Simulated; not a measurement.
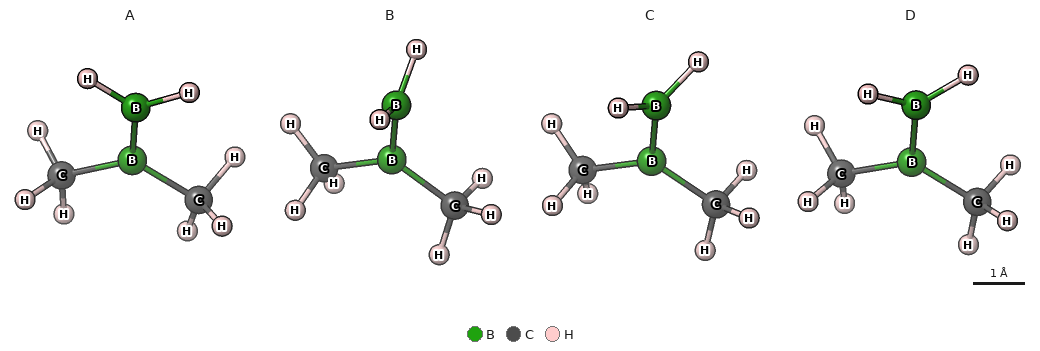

4 geometries from one relaxation of C2H8B2, in shuffled order. Style: ball-and-stick. Shown from a free direction.

The run was meant to prepare an end point of a later path (torsion) calculation, from a guessed geometry; whether the relaxed structure still is that end point isn't judged here.

Computed with RKS r2SCAN-D4/STO-3G. (no spin polarisation; force threshold 0.015 eV/Å; at most 40 steps)

Question: Order the frames from highest to lowest energy.

Answer: A, D, C, B. They are steps 0, 3, 5, 11, at +1.121 eV, +0.469 eV, +0.177 eV relative to the last. The largest moves after the best rigid fit, 1.25 Å, are those of H atoms. By element the largest moves are H 1.25 Å, C 0.21 Å, B 0.07 Å. Among the contacts that change: C–H 1.166 → 1.104 Å, B–H 1.230 → 1.177 Å, B–B 1.596 → 1.630 Å, C–H 1.071 → 1.097 Å. Bond angles that change, for instance: H–C–H 115.2° → 108.9°, B–C–H 110.3° → 114.8°, B–C–H 109.8° → 106.9°. Among other motions, groups turn about B–B by about 85°, B–C by about 35°, B–C by about 30°. After 11 geometry steps the energy has fallen by 1.121 eV. The largest force component goes from 3.4 to 0.0058 eV/Å.

Limits of the set-up: STO-3G is a minimal basis, so the numbers are rough.

Run time: the r2SCAN-D4/STO-3G relaxation behind this (12 atoms in its input) took 22 s (wall time) on one thread (processor not recorded). Launch command: `dft run input.yaml --threads 1 --pin off --max-ram 2048MiB --backend cpu --events-out ev --progress --plain --runs-dir out`. The program was a development build.
